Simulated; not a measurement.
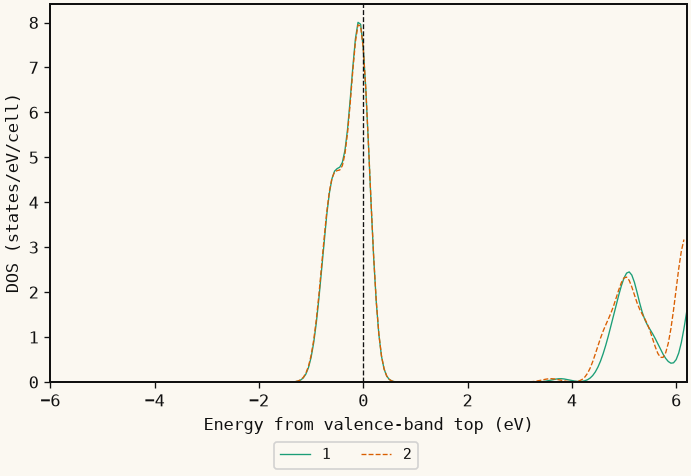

Total densities of states of K$_{2}$Te, space group Fm-3m (No. 225), 3 atoms in the cell, antifluorite type, by two methods on the same cell. The curves are built from the levels of the k mesh with Gaussians 0.4 eV wide, which also blur the band edges. Each is counted from its own valence-band top.

Which curve is which? The methods: PBE0, r2SCAN0.

1 is r2SCAN0; 2 is PBE0. r2SCAN0 gives a gap of 3.78 eV and PBE0 gives a gap of 3.60 eV.

Settings. r2SCAN0: DFT, r2SCAN0, plane waves, PAW, no spin polarisation, 4×4×4 k mesh, 500 eV cutoff. PBE0: DFT, PBE0, plane waves, PAW, no spin polarisation, 4×4×4 k mesh, 420 eV cutoff.

Spin-orbit coupling is left out, which matters for Te.

Timing: of two timed runs behind this (inputs of 3 atoms), the shorter took 61 s of wall time and the longer 1.7 min, on 2 threads of Arm Neoverse V1. The hosts were shared, so the times are rough. The program was a development build.
